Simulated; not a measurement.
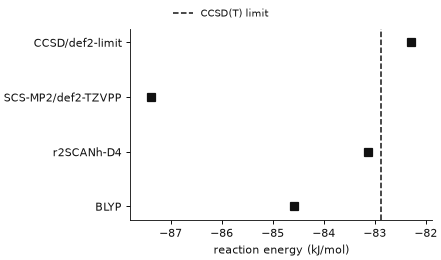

Electronic reaction energy of CH₆AlClSi ([SiH3][CH2][AlH][Cl]) + C₂H₇N (CNC) → C₂H₇AlClN (C[N](C)[AlH][Cl]) + CH₆Si (C[SiH3]) (SMILES in brackets) at several levels (functionals in def2-TZVPP unless a basis is named), isolated molecules at PBE0-D4 triple-zeta geometries, minima by their frequencies, no zero-point or thermal terms. The line is frozen-core CCSD(T) at the basis limit (MP2 extrapolated from triple and quadruple zeta, plus CCSD(T) less MP2 in a smaller set). No dispersion term is added to BLYP. The distance of SCS-MP2/def2-TZVPP to the limit includes basis error.

Question: Which level comes closest to the line (CCSD(T) limit), and which misses most?

Answer: Closest r2SCANh-D4 (−83.1 kJ/mol), against −82.9 kJ/mol; farthest SCS-MP2/def2-TZVPP (−87.4 kJ/mol).

Question: Give the values.

Answer:
```csv
level,kJ/mol,less CCSD(T) limit
CCSD/def2-limit,−82.3,0.6
SCS-MP2/def2-TZVPP,−87.4,−4.5
r2SCANh-D4,−83.1,−0.3
BLYP,−84.6,−1.7
CCSD(T) limit,−82.9,0.0
```

Known limits of this run: one conformer of each flexible molecule.
